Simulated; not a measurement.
# KMgF3 (Pm-3m): converging the G0W0 gap

How do accuracy and time trade against each other in G0W0 on KMgF3 (Pm-3m)?

Program: an electronic-structure code. Level of theory: G0W0 on PBE, plane waves, PAW; PAW set soft_1. Results are calculated unless marked as measured.

## (1) Starting point

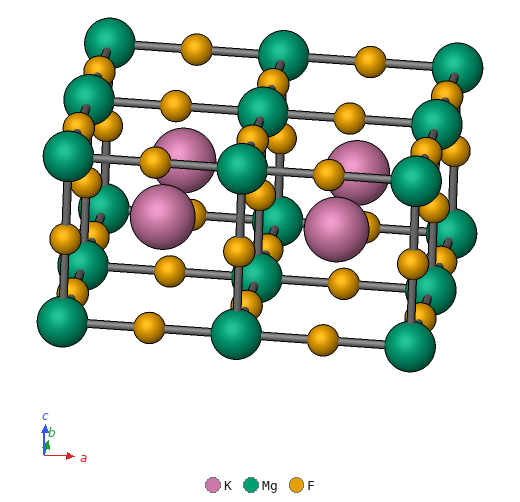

The starting structure, seen slightly off an axis (potassium pink, magnesium teal, fluorine orange). 2×2×1 cells are drawn. Some periodic images of atoms are drawn too.

The cell and positions come from the Crystallography Open Database and are kept as given unless a step says otherwise.

## (2) 66 empty bands, screening to 60 eV

Now the one-shot GW correction: screening in the RPA, then the self-energy of the levels asked for. This step takes PAW set soft_1 files.

Input file input.yaml:

```yaml
crystal:
  lattice:
    - [3.9859, 0.0, 0.0]
    - [0.0, 3.9859, 0.0]
    - [0.0, 0.0, 3.9859]
  atoms:
    - { symbol: K, position: [0.5, 0.5, 0.5] }
    - { symbol: Mg, position: [0.0, 0.0, 0.0] }
    - { symbol: F, position: [0.5, 0.0, 0.0] }
    - { symbol: F, position: [0.0, 0.5, 0.0] }
    - { symbol: F, position: [0.0, 0.0, 0.5] }
kpoints:
  mp_grid: { grid: [4, 4, 4] }
hamiltonian:
  xc: pbe
  pseudopotentials: { kind: paw, paw: { folder: soft_1 } }
scf:
  occupations: { method: fixed }
gw:
  n_empty_bands: 66
  ecut_chi: 60
  qp_bands: [v2, c2]
  qp_kpoints: band_edges
  screening: { model: contour_deformation }
```

On the command line:

```bash
$ dft run input.yaml --threads 2 --pin off --max-ram 92160MiB --backend cuda --events-out ev --progress --plain --runs-dir out --devices 1 --max-vram 13GiB
```

Numbers of over 12 decimals in the logs are rounded to 6 here.

Log:

```text
GPUs: using 1 of 1 available (devices: 1).
Engine: dft, x86_64-unknown-linux-gnu
Pseudopotentials: kind: paw
Pseudopotential: K, paw, valence charge 9, recommended cutoff 420 eV (normal), soft_1/K.paw
Pseudopotential: Mg, paw, valence charge 10, recommended cutoff 420 eV (normal), soft_1/Mg.paw
Pseudopotential: F, paw, valence charge 7, recommended cutoff 420 eV (normal), soft_1/F.paw
Functional definition: PBE
  parameter kappa = 0.804
  parameter beta = 0.066725
  exchange = pbe_x(kappa = kappa, mu = beta*pi^2/3)
  correlation = pbe_c(beta = beta)
device memory: the entry about to start is reckoned to put 0.6 GiB on a device that reports 63.5 GiB free (of which the cap on the GPU budget leaves the run 13.0 GiB)
GPU FFT provider: cuFFT
GPU libraries: cuBLAS 13.8.2, cuFFT 12.4.0, cuSOLVER 12.3.4
Crystal: 5 atoms, lattice volume = 63.326 Å³
Basis set: ecut = 420 eV, 1237 PW (Γ)
Bands: 25, of which v1, the nominal top of the filled ones, is band 20 counted from 1 (19 counted from 0)
Symmetry: 48 space group operations
Space group: Pm-3m (ITA 221), of the structure as read, at distance tolerance 4.0e-5 Å
k-points: 10 of 64
Non-local potential: K, projectors of the file, l = 0: 3, l = 1: 2, l = 2: 2
Non-local potential: Mg, projectors of the file, l = 0: 3, l = 1: 2, l = 2: 1
Non-local potential: F, projectors of the file, l = 0: 2, l = 1: 2, l = 2: 1
PAW form: soft (Blöchl's): semilocal exchange-correlation on the pseudo side does not see the compensation charge
PAW one-centre angular grid: K, 110 points (default); XC on 64 Gauss nodes
PAW one-centre angular grid: Mg, 110 points (default); XC on 64 Gauss nodes
PAW one-centre angular grid: F, 110 points (default); XC on 64 Gauss nodes
Initial density: superposition of atomic densities (chi_scale 0.1, normalization cell, long waves kept (reshape's long-wave potential 0.00 eV rms))
Initial wavefunctions: pseudopotential atomic-orbital guess
GPU buffer pool allocated for 19683 grid points (all kernels)
GPU transforms: local potential and band sums: pruned to the plane-wave sphere, on 27×27×27
Functional: x = pbe(κ = 0.804, μ = 0.219515), c = pbe(β = 0.066725)
SCF iter   1: F=—  HF=-5897.934082 eV  |F-HF|=—  |Δ(HF+E_count)|=         —  Δρ=1.38e-1  dr2=9.73e0  ethr=3.10e-3  ⟨swp⟩=4.0  Hψ=1100  notcnv=0  defer=14
preconditioner: auto → Resta (q_TF=auto, 2.527 Å⁻¹)  ε∞=3.6  [insulator: Δε(μ)=4.860 eV  Ē_g=15.867 eV  n_scr=18 (ndim 8)  ℏωp=25.6 eV  f_vac=0.000  ε∞_Penn≈3.6]
SCF iter   2: F=—  HF=-5895.012631 eV  |F-HF|=—  |Δ(HF+E_count)|=    2.92e0  Δρ=4.81e-2  dr2=1.22e0  ethr=3.10e-3  ⟨swp⟩=3.1  Hψ=593  notcnv=0  defer=23
SCF iter   3: F=—  HF=-5894.765576 eV  |F-HF|=—  |Δ(HF+E_count)|=   2.47e-1  Δρ=2.09e-2  dr2=3.30e-1  ethr=3.05e-3  ⟨swp⟩=3.0  Hψ=540  notcnv=0  defer=14
SCF iter   4: F=—  HF=-5894.700291 eV  |F-HF|=—  |Δ(HF+E_count)|=   6.53e-2  Δρ=5.05e-3  dr2=1.35e-2  ethr=8.25e-4  ⟨swp⟩=3.0  Hψ=455  notcnv=0  defer=26
SCF iter   5: F=—  HF=-5894.704122 eV  |F-HF|=—  |Δ(HF+E_count)|=   3.83e-3  Δρ=1.12e-3  dr2=4.33e-4  ethr=3.38e-5  ⟨swp⟩=2.0  Hψ=454  notcnv=0  defer=27
SCF iter   6: F=—  HF=-5894.704372 eV  |F-HF|=—  |Δ(HF+E_count)|=   2.50e-4  Δρ=2.62e-4  dr2=3.03e-5  ethr=1.08e-6  ⟨swp⟩=2.0  Hψ=464  notcnv=0  defer=27
SCF iter   7: F=—  HF=-5894.704413 eV  |F-HF|=—  |Δ(HF+E_count)|=   4.12e-5  Δρ=3.60e-5  dr2=4.26e-7  ethr=7.57e-8  ⟨swp⟩=2.0  Hψ=465  notcnv=0  defer=24
SCF iter   8: F=-5894.704414 eV  HF=-5894.704414 eV  |F-HF|=2.02e-8  |Δ(HF+E_count)|=   8.34e-7  Δρ=4.99e-6  dr2=1.54e-8  ethr=2.50e-10  ⟨swp⟩=9.2  Hψ=1117  notcnv=0
SCF 1 converged in 8 iterations: F = -5894.704414 eV  dr2 = 1.54e-8
  greatest PAW one-centre occupation: 1.000 electrons in one spin orbital (limit 2), on the Mg atom at site 1 (counted from 0), in its partial waves of l = 0
device memory: the entry about to start is reckoned to put 0.7 GiB on a device that reports 62.8 GiB free (of which the cap on the GPU budget leaves the run 13.0 GiB)
NSCF: frozen V_eff on 10 k-points, pencils in batches of 32, up to order 100
the band table was solved once the SCF had ended and its energy, with any forces and stress, was formed, with the checks that follow a solve (1082 applications of the Hamiltonian). They found nothing against the state; the energy, forces and stress were not computed again (output.eigenvalues in the input reference)
device memory: the entry about to start is reckoned to put 1.1 GiB on a device that reports 62.7 GiB free (of which the cap on the GPU budget leaves the run 13.0 GiB)
NSCF: frozen V_eff on 10 k-points
G₀W₀ screening: q 1/10
[... further progress lines ...]
SCF converged after 8 iterations
Free energy (F): -5894.704414 eV
Harris-Foulkes:  -5894.704414 eV  (|F-HF|=2.02e-8)
Internal energy: -5894.704414 eV  (E = F + TS)
E sigma→0 (E₀):  -5894.704414 eV
Fermi energy:    2.822569 eV
--- Per-component energies (eV) ---
  E_band       = -501.006003
  E_kinetic    = 925.286130
  E_local      = -3841.534555  (includes V_loc(G=0)·N_el)
  E_nonlocal   = 468.976609
  E_hartree    = 1369.488562
  E_xc         = -396.727617
  E_vxc        = -500.781031  (∫ρ·V_xc dr)
  E_paw        = -1698.557859  (= ΣΔE_a)
  E_vpaw       = -291.933820  (= ΣTr[D̂ρ^β])
  E_aug_tail   = 0.001871  (compensation charges beyond the density's cutoff)
  E_ewald      = -2721.637555
  E_smearing   = -0.000000  (= −TS)
  E_closure    = 0.000000  (closes the sum)
  Σ components = -5894.704414   (vs F -5894.704414, Δ=0.00e0)
--- Band table (eV; the first three rows and the last of 10) ---
  k-point 0: bands = [... 16 lower, 2.1982, 2.5020, 2.5020, 2.5020, 10.1564, 12.9138, 12.9138, 15.0379, ... 1 higher]
  k-point 1: bands = [... 16 lower, 2.0846, 2.0846, 2.3972, 2.3972, 11.1709, 13.4064, 13.4736, 15.2940, ... 1 higher]
  k-point 2: bands = [... 16 lower, 1.9636, 1.9636, 2.2949, 2.2949, 12.9551, 13.2981, 13.9407, 15.6006, ... 1 higher]
  k-point 9: bands = [... 16 lower, 1.7167, 2.8226, 2.8226, 2.8226, 13.2845, 13.2845, 13.2845, 16.7871, ... 1 higher]
--- G₀W₀: contour deformation, 5 samples at zero and on the imaginary axis and 2 off it, 64 q-points, 66 empty bands' worth ---
  eigenvalues of the whole cell's RPA ε∞ on this k-mesh (on a slab, of 1 + 4πα/V) = 2.0089, 2.0089, 2.0089; static W/v taken at q = 0 is 0.497784
  bands read: the sum over 86 bands ends inside a degenerate multiplet in 4 slots, whose members it reads at an even weight; the widest, k=9: bands 85 to 87 (counted from 1) at 2/3 each
  gw.qp_kpoints: band_edges: 10 of 10 stored k-points solved, in 1 pass; an edge of the gap read off the rows below is read off those points alone
    ik  band        ε_KS         Σx   Σc(E_QP)       V_xc       Z   E_QP_lin       E_QP  E_QP is
     0    19      2.5020   -31.8158     5.3193   -24.0067  0.8214    -0.0425     0.0122  root
     0    20      2.5020   -31.8158     5.3193   -24.0067  0.8214    -0.0425     0.0122  root
     0    21     10.1564    -7.2035    -3.1938   -11.8817  0.8938    11.6501    11.6409  root
     0    22     12.9138    -5.0359    -3.2451   -10.4619  0.8925    15.1179    15.0947  root
     1    19      2.3972   -31.6275     5.3298   -23.7754  0.8208    -0.1822    -0.1252  root
     1    20      2.3972   -31.6275     5.3298   -23.7754  0.8208    -0.1822    -0.1252  root
     1    21     11.1709    -8.1451    -3.1169   -12.9044  0.8889    12.8251    12.8132  root
     1    22     13.4064    -5.8786    -3.2305   -11.4573  0.8886    15.7830    15.7546  root
     2    19      2.2949   -31.4257     5.3485   -23.5205  0.8199    -0.3215    -0.2618  root
     2    20      2.2949   -31.4257     5.3485   -23.5205  0.8199    -0.3215    -0.2618  root
     2    21     12.9551    -8.0282    -3.1135   -13.0927  0.8830    14.9251    14.9060  root
     2    22     13.2981    -8.6782    -3.2861   -13.9692  0.8829    15.3240    15.3031  root
     3    19      2.2419   -31.3224     5.3267   -23.4350  0.8202    -0.3789    -0.3189  root
     3    20      2.5104   -31.6641     5.3642   -23.7603  0.8201    -0.0875    -0.0292  root
     3    21     11.9704    -8.4447    -3.1379   -13.3543  0.8860    13.7568    13.7421  root
     3    22     13.7925    -6.3649    -3.2779   -12.0919  0.8861    16.2739    16.2416  root
     4    19      2.1705   -31.2167     5.3260   -23.3157  0.8199    -0.4655    -0.4045  root
     4    20      2.5482   -31.5675     5.3803   -23.6236  0.8196    -0.0754    -0.0154  root
     4    21     13.5675    -8.6591    -3.2954   -14.1929  0.8814    15.8328    15.8058  root
     4    22     13.6399    -8.1159    -3.1799   -13.3655  0.8809    15.7324    15.7095  root
     5    19      1.9312   -30.6017     5.2977   -22.6400  0.8190    -0.8007    -0.7327  root
     5    20      2.8020   -32.0023     5.3956   -24.0936  0.8202     0.2327     0.2890  root
     5    21     13.7524    -8.4437    -3.3119   -14.3737  0.8806    16.4085    16.3705  root
     5    22     14.5162    -8.1752    -3.2643   -14.0445  0.8773    17.1617    17.1211  root
[...]
8    19      2.5091   -31.4531     5.3655   -23.5194  0.8196    -0.1194    -0.0591  root
     8    20      2.8122   -32.0364     5.3993   -24.1255  0.8202     0.2445     0.3007  root
     8    21     13.5191    -7.2762    -3.3292   -13.0665  0.8853    16.0119    15.9801  root
     8    22     13.9547    -6.8182    -3.3669   -12.5919  0.8860    16.3924    16.3615  root
     9    19      2.8226   -32.0704     5.4032   -24.1569  0.8202     0.2562     0.3122  root
     9    20      2.8226   -32.0704     5.4032   -24.1569  0.8202     0.2562     0.3122  root
     9    21     13.2845    -6.2326    -3.3534   -11.9028  0.8896    15.6283    15.6014  root
     9    22     13.2845    -6.2326    -3.3534   -11.9028  0.8896    15.6283    15.6014  root
```

The job ended after 7.5 s (1 × NVIDIA H100 80GB HBM3 (shared by 6 runs) with 2 threads of AMD EPYC 7R13 (Zen 3), shared host; peak memory 1 GiB).

The column dr2 measures how far the density is from self-consistency, as an energy; F and HF (Harris–Foulkes) agree once it is small.

This step gave:

- bands summed: 86
- RPA ε∞ on this mesh (eigenvalues): 2.009, 2.009, 2.009
- plane waves in the screening matrix: 81
- q-points in the mesh: 64
- G0W0 gap on the mesh: 11.33 eV
- k of the valence top: -0.5, -0.5, -0.5
- k of the conduction bottom: 0, 0, 0
- starting gap on the mesh: 7.334 eV
- Z at the valence top: 0.8202
- Z at the conduction bottom: 0.8938
- least direct G0W0 gap on the computed points: 11.63 eV

The gap on the mesh goes from 7.33 eV to 11.33 eV, a correction of +3.99 eV. Between the two edge states, bare exchange in place of the xc potential would open the gap by 12.59 eV, and correlation takes back 8.60 eV.

## (3) 189 empty bands, screening to 120 eV

Another rung: the empty bands reach about as high as the screening cutoff, so the two stay in balance.

Edit input.yaml of step 2 so:

```diff
@@ -19,4 +19,4 @@
 gw:
-  n_empty_bands: 66
-  ecut_chi: 60
+  n_empty_bands: 189
+  ecut_chi: 120
   qp_bands: [v2, c2]
```

Log:

```text
GPUs: using 1 of 1 available (devices: 1).
[...]
GPU FFT provider: cuFFT
GPU libraries: cuBLAS 13.8.2, cuFFT 12.4.0, cuSOLVER 12.3.4
Crystal: 5 atoms, lattice volume = 63.326 Å³
Basis set: ecut = 420 eV, 1237 PW (Γ)
Bands: 25, of which v1, the nominal top of the filled ones, is band 20 counted from 1 (19 counted from 0)
Symmetry: 48 space group operations
[...]
k-points: 10 of 64
[...]
GPU buffer pool allocated for 19683 grid points (all kernels)
[...]
SCF iter   1: F=—  HF=-5897.934082 eV  |F-HF|=—  |Δ(HF+E_count)|=         —  Δρ=1.38e-1  dr2=9.73e0  ethr=3.10e-3  ⟨swp⟩=4.0  Hψ=1100  notcnv=0  defer=14
[...]
SCF iter   8: F=-5894.704414 eV  HF=-5894.704414 eV  |F-HF|=2.02e-8  |Δ(HF+E_count)|=   8.34e-7  Δρ=4.99e-6  dr2=1.54e-8  ethr=2.50e-10  ⟨swp⟩=9.2  Hψ=1117  notcnv=0
SCF 1 converged in 8 iterations: F = -5894.704414 eV  dr2 = 1.54e-8
[...]
NSCF: frozen V_eff on 10 k-points, pencils in batches of 32, up to order 100
[...]
NSCF: frozen V_eff on 10 k-points
G₀W₀ screening: q 1/10
[... further progress lines ...]
SCF converged after 8 iterations
Free energy (F): -5894.704414 eV
[...]
Internal energy: -5894.704414 eV  (E = F + TS)
E sigma→0 (E₀):  -5894.704414 eV
Fermi energy:    2.822569 eV
[...]
--- Band table (eV; the first three rows and the last of 10) ---
  k-point 0: bands = [... 16 lower, 2.1982, 2.5020, 2.5020, 2.5020, 10.1564, 12.9138, 12.9138, 15.0379, ... 1 higher]
  k-point 1: bands = [... 16 lower, 2.0846, 2.0846, 2.3972, 2.3972, 11.1709, 13.4064, 13.4736, 15.2940, ... 1 higher]
  k-point 2: bands = [... 16 lower, 1.9636, 1.9636, 2.2949, 2.2949, 12.9551, 13.2981, 13.9407, 15.6006, ... 1 higher]
  k-point 9: bands = [... 16 lower, 1.7167, 2.8226, 2.8226, 2.8226, 13.2845, 13.2845, 13.2845, 16.7871, ... 1 higher]
[...]
0    19      2.5020   -31.8158     5.3429   -24.0067  0.8133    -0.0160     0.0358  root
     0    20      2.5020   -31.8158     5.3429   -24.0067  0.8133    -0.0160     0.0358  root
     0    21     10.1564    -7.2035    -3.2941   -11.8817  0.8910    11.5482    11.5406  root
     0    22     12.9138    -5.0359    -3.4613   -10.4619  0.8909    14.8965    14.8785  root
     1    19      2.3972   -31.6275     5.3575   -23.7754  0.8128    -0.1513    -0.0974  root
     1    20      2.3972   -31.6275     5.3575   -23.7754  0.8128    -0.1513    -0.0974  root
     1    21     11.1709    -8.1451    -3.2350   -12.9044  0.8854    12.7049    12.6952  root
     1    22     13.4064    -5.8786    -3.4533   -11.4573  0.8863    15.5540    15.5318  root
[...]
9    19      2.8226   -32.0704     5.4613   -24.1569  0.8115     0.3186     0.3703  root
     9    20      2.8226   -32.0704     5.4613   -24.1569  0.8115     0.3186     0.3703  root
     9    21     13.2845    -6.2326    -3.5757   -11.9028  0.8872    15.4001    15.3791  root
     9    22     13.2845    -6.2326    -3.5757   -11.9028  0.8872    15.4001    15.3791  root
```

Elapsed: 16 s, on 1 × NVIDIA H100 80GB HBM3 (shared by 6 runs) with 2 threads; peak memory 1.1 GiB; 8.5 s of CPU time.

Numbers from this step:

```yaml
bands_summed: 209
rpa_eps_infinity_on_this_mesh_eigenvalues: 2.011, 2.011, 2.011
plane_waves_in_the_screening_matrix: 179
q_points_in_the_mesh: 64
g0w0_gap_on_the_mesh: 11.17 eV
k_of_the_valence_top: -0.5, -0.5, -0.5
k_of_the_conduction_bottom: 0, 0, 0
starting_gap_on_the_mesh: 7.334 eV
z_at_the_valence_top: 0.8115
z_at_the_conduction_bottom: 0.8910
least_direct_g0w0_gap_on_the_computed_points: 11.50 eV
```

Against the run with 4×4×4 mesh, 66 empty bands, screening to 60 eV, PAW set soft_1 files, the gap moves by −0.16 eV.

## (4) 406 empty bands, screening to 200 eV

Edit input.yaml of step 3 so:

```diff
@@ -19,4 +19,4 @@
 gw:
-  n_empty_bands: 189
-  ecut_chi: 120
+  n_empty_bands: 406
+  ecut_chi: 200.0
   qp_bands: [v2, c2]
```

Log:

```text
GPUs: using 1 of 1 available (devices: 1).
[...]
GPU FFT provider: cuFFT
GPU libraries: cuBLAS 13.8.2, cuFFT 12.4.0, cuSOLVER 12.3.4
Crystal: 5 atoms, lattice volume = 63.326 Å³
Basis set: ecut = 420 eV, 1237 PW (Γ)
Bands: 25, of which v1, the nominal top of the filled ones, is band 20 counted from 1 (19 counted from 0)
Symmetry: 48 space group operations
[...]
k-points: 10 of 64
[...]
1    22     13.4064    -5.8786    -3.5546   -11.4573  0.8856    15.4503    15.4306  root
[...]
9    19      2.8226   -32.0704     5.2878   -24.1569  0.8076     0.1369     0.1968  root
     9    20      2.8226   -32.0704     5.2878   -24.1569  0.8076     0.1369     0.1968  root
     9    21     13.2845    -6.2326    -3.6462   -11.9028  0.8864    15.3278    15.3086  root
     9    22     13.2845    -6.2326    -3.6462   -11.9028  0.8864    15.3278    15.3086  root
[key lines of the parts left out:]
SCF converged after 8 iterations
Free energy (F): -5894.704414 eV
Fermi energy:    2.822569 eV
```

Run time: 21 s. Hardware: 1 × NVIDIA H100 80GB HBM3 (shared by 6 runs) with 2 threads; peak memory 1.4 GiB.

This step gave:

* bands summed: 426
* RPA ε∞ on this mesh (eigenvalues): 2.007, 2.007, 2.007
* plane waves in the screening matrix: 437
* G0W0 gap on the mesh: 11.34 eV
* k of the valence top: -0.5, -0.5, -0.5
* k of the conduction bottom: 0, 0, 0
* starting gap on the mesh: 7.334 eV
* least direct G0W0 gap on the computed points: 11.67 eV

Against the run with 4×4×4 mesh, 189 empty bands, screening to 120 eV, PAW set soft_1 files, the gap moves by +0.17 eV.

[end of part 1 of 2]

[Paths, hosts, dates, memory and timing lines, banners, echoed tables and standing remarks are left out of the program output.]

[Logs are printed without paths, hosts, clocks, repeated set-up lines and the standing remarks that a program may print on its own settings, such as how far it seeks lower states.]

[Runs of the session that timed out or met a known fault of the program may be left out.]

[Cells called generated may have been cut or substituted from an entry of the Crystallography Open Database or the Materials Project.]

[Hosts, paths, dates, database ids (printed as entryN), source tags and the programs' standing remarks are cut or masked in the printed files.]
